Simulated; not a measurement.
For Sn³⁺ in [Kr] 4d10 5s1, the spin moment of the 5s shell is fixed at a series of values. Level of theory: scalar-relativistic Kohn-Sham, PBEsol, spin-polarised, spherical densities, point nucleus. Computed with the in-house radial solver. Wanted, and plotted below: the energy and the exchange splitting.

The energy falls with the moment, to −0.333 eV at M = 1 μB, the largest moment run; with one electron or hole in the shell the exact energy would hardly depend on M, so most of the fall is the functional's fractional-spin error. A fit E = −I M²/4 gives an exchange integral I of about 1.3 eV, and the exchange splitting grows nearly in proportion to M, to 1.34 eV (1.3 eV per μB).

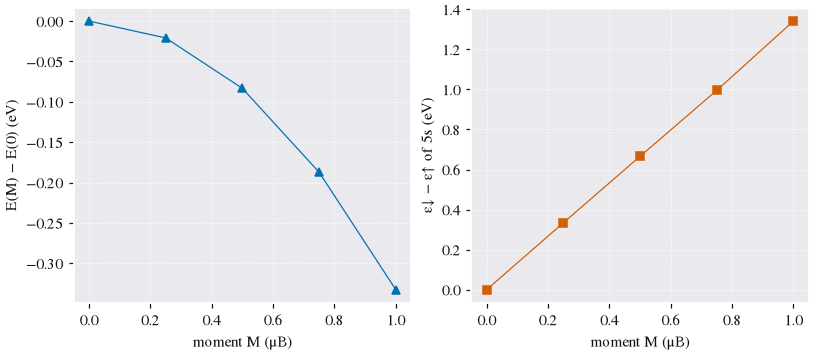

Time and hardware: 5 timed runs behind this took 0.18 to 0.19 s of wall time each (median 0.19 s), on one thread (processor not recorded).
